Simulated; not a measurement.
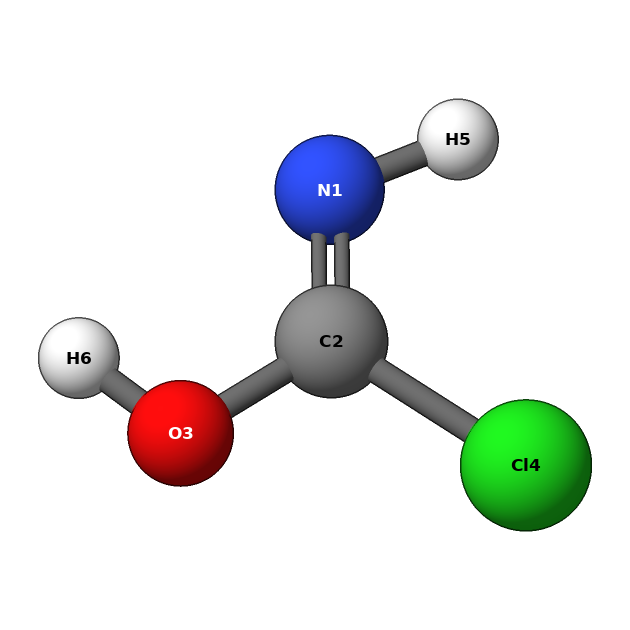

The questions are on Mulliken charges. The computed structure is the end point of a PBE-D4/def2-SVP optimisation. No frequency run is at hand to confirm it as a minimum. Level of theory: RKS PBE-D4/def2-SVP.

Question: Which atom carries the highest charge (most positive or least negative)?

Answer: H6 (0.19 e).

Question: And the lowest?

Answer: N1, O3 (−0.12 e).

Give the Mulliken charges atom by atom.

| atom | value (e) |
| --- | --- |
| N1 | −0.12 |
| C2 | 0.01 |
| O3 | −0.12 |
| Cl4 | −0.08 |
| H5 | 0.12 |
| H6 | 0.19 |

Mulliken values depend strongly on the basis set and can even reverse the polarity of a bond.

Run time: a run of the calculation behind this (6 atoms in its input) took 9 s of wall time on 2 threads of Arm Neoverse V1. The host was shared, so the time is rough. The program was a development build.
